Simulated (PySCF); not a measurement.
# NMR shielding calculation of C3H10AsNSi

C3H10AsNSi, SMILES C=CCN[SiH2][AsH2], computed with GIAO PBE0/pcSseg-1 NMR shielding, non-relativistic, gas phase (PySCF 2.14.0).

The geometry comes from this level: GFN2-xTB, NEB image 2 of 0 to 8. It belongs to a series of runs on one base structure; here: NEB image 2 of 0 to 8. Figures and captions count atoms from 1; the log counts them from 0 in places.

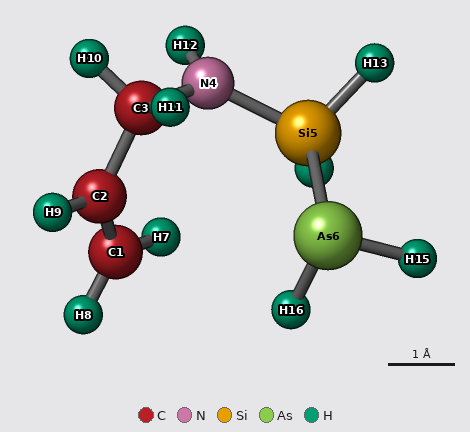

*The structure (ball-and-stick view, seen at a tilt; atoms are numbered from 1 in the order of the input).*

**Key numbers**

```tsv
quantity	value
outcome	converged
total energy	−2699.567827 hartree
HOMO	−6.69 eV
LUMO	0.05 eV
dipole moment	1.14 D
isotropic shielding, C	36.3 to 136.9 ppm
isotropic shielding, N	260.5 ppm
isotropic shielding, Si	379.2 ppm
isotropic shielding, As	2002.2 ppm
isotropic shielding, H	25.6 to 31.9 ppm
hardware	1 CPU thread, shared host
wall time	81 s
peak memory	0.93 GiB
```

**Notes**

Spin–orbit coupling is left out, which matters for the heavy atoms.

**The input**
```
{"job": {"kind": "nmr", "xc": "PBE0", "basis": "pcSseg-1", "pop": false}, "charge": 0, "multiplicity": 1}
C      1.518500     0.660300    -0.947000
C      1.356600     1.093900     0.288600
C      0.693700     0.347100     1.415400
N      0.131300    -0.939400     1.104000
Si    -1.188500    -1.249300     0.041900
As    -2.127800     0.771300    -0.596700
H      1.193400    -0.321400    -1.251200
H      1.994300     1.264200    -1.701000
H      1.710600     2.075900     0.576600
H      1.425700     0.232600     2.223800
H     -0.108200     0.996000     1.805000
H      0.742700    -1.704400     1.329300
H     -2.152400    -2.073900     0.799500
H     -0.731200    -2.104100    -1.075900
H     -3.177300     0.069000    -1.410800
H     -1.289000     0.891000    -1.832800
```

The first line tells a small driver script what to run in PySCF; the rest is the geometry in Å.

Run as:
```bash
OMP_NUM_THREADS=1 python <driver script> task.json out
```

**Log**
```
coarse grid: 59128 points
cycle   1  E = -2699.5128080034  dE = -3.093e-01  |g| = 7.772e-01  |ddm| = 3.640e+00
cycle   2  E = -2699.4976924454  dE =  1.512e-02  |g| = 6.747e-01  |ddm| = 8.744e-01
cycle   3  E = -2699.5621899689  dE = -6.450e-02  |g| = 1.630e-01  |ddm| = 6.423e-01
cycle   4  E = -2699.5675152664  dE = -5.325e-03  |g| = 4.394e-02  |ddm| = 1.724e-01
cycle   5  E = -2699.5678500511  dE = -3.348e-04  |g| = 7.586e-03  |ddm| = 4.086e-02
cycle   6  E = -2699.5678626538  dE = -1.260e-05  |g| = 2.938e-03  |ddm| = 9.293e-03
cycle   7  E = -2699.5678646063  dE = -1.952e-06  |g| = 9.055e-04  |ddm| = 2.878e-03
final grid: 123336 points
cycle   8  E = -2699.5678263044  dE =  2.644e-07  |g| = 1.443e-03  |ddm| = 2.884e-03
cycle   9  E = -2699.5678252928  dE =  1.012e-06  |g| = 2.444e-03  |ddm| = 3.389e-03
cycle  10  E = -2699.5678268544  dE = -1.562e-06  |g| = 1.346e-04  |ddm| = 2.052e-03
cycle  11  E = -2699.5678268591  dE = -4.749e-09  |g| = 1.521e-05  |ddm| = 1.440e-04
cycle  12  E = -2699.5678268592  dE = -2.228e-11  |g| = 4.182e-06  |ddm| = 1.554e-05
```

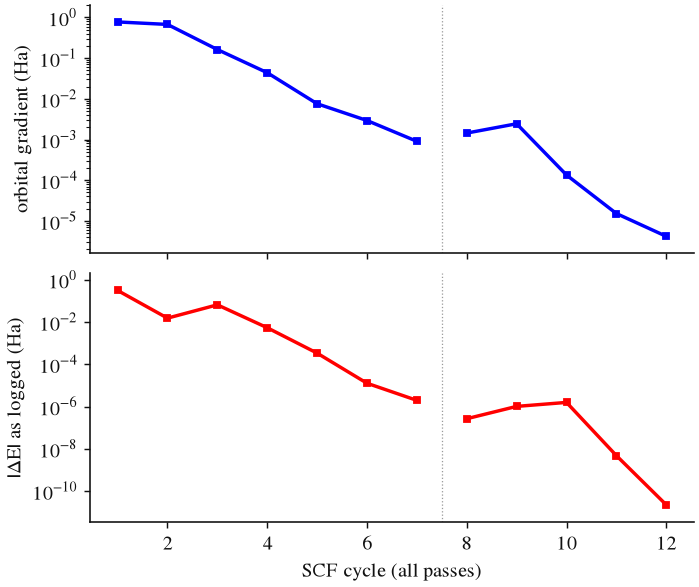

*Convergence of the self-consistent field: orbital gradient and size of the energy change against the SCF cycle. The dotted line marks the change from a coarse to the final integration grid.*

The first 7 cycles use a coarse grid, the final grid takes over at cycle 8, and the field converges after 12 cycles in all.

```
converged SCF energy = -2699.5678268592

GIAO shielding tensors (ppm)
atom      isotropic    diamagn.    paramagn.     s11        s22        s33       span
  0 C       66.019     256.332    -190.313    -52.238     71.271    179.024    231.262
  1 C       36.260     258.507    -222.247    -84.688     43.912    149.556    234.244
  2 C      136.910     242.837    -105.926    118.454    134.169    158.107     39.652
  3 N      260.523     324.332     -63.810    216.486    245.745    319.337    102.851
  4 Si     379.173     879.694    -500.521    329.511    360.129    447.880    118.369
  5 As    2002.247    2878.892    -876.645   1837.928   1981.303   2187.510    349.582
  6 H       26.060      33.418      -7.358     21.470     26.148     30.561      9.091
  7 H       26.148      29.860      -3.713     23.126     26.137     29.180      6.054
  8 H       25.630      31.175      -5.545     23.497     26.232     27.160      3.662
  9 H       28.096      28.460      -0.364     22.461     27.267     34.559     12.097
 10 H       27.712      29.859      -2.147     23.937     26.655     32.544      8.607
 11 H       31.886      33.037      -1.151     21.800     28.939     44.919     23.119
 12 H       26.212      28.435      -2.223     21.720     24.674     32.242     10.521
 13 H       25.696      29.541      -3.845     21.905     23.880     31.304      9.399
 14 H       30.107      28.973       1.134     22.830     23.699     43.793     20.963
 15 H       29.608      30.801      -1.193     20.766     26.205     41.854     21.087
```

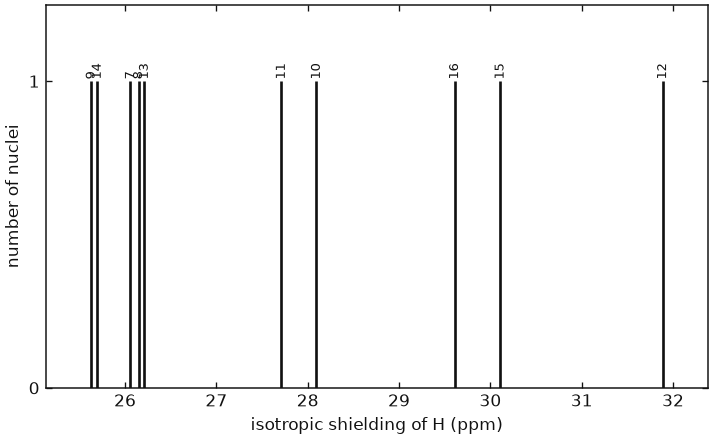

*Isotropic shieldings of the hydrogen nuclei in this fixed geometry, labelled by atom number; shielding grows to the right, so chemical shift grows to the left.*

The least shielded is H9 (25.6 ppm), the most shielded H12 (31.9 ppm).

Hardware used: one thread of Intel Xeon at 2.5 GHz. The machine was shared with other jobs.
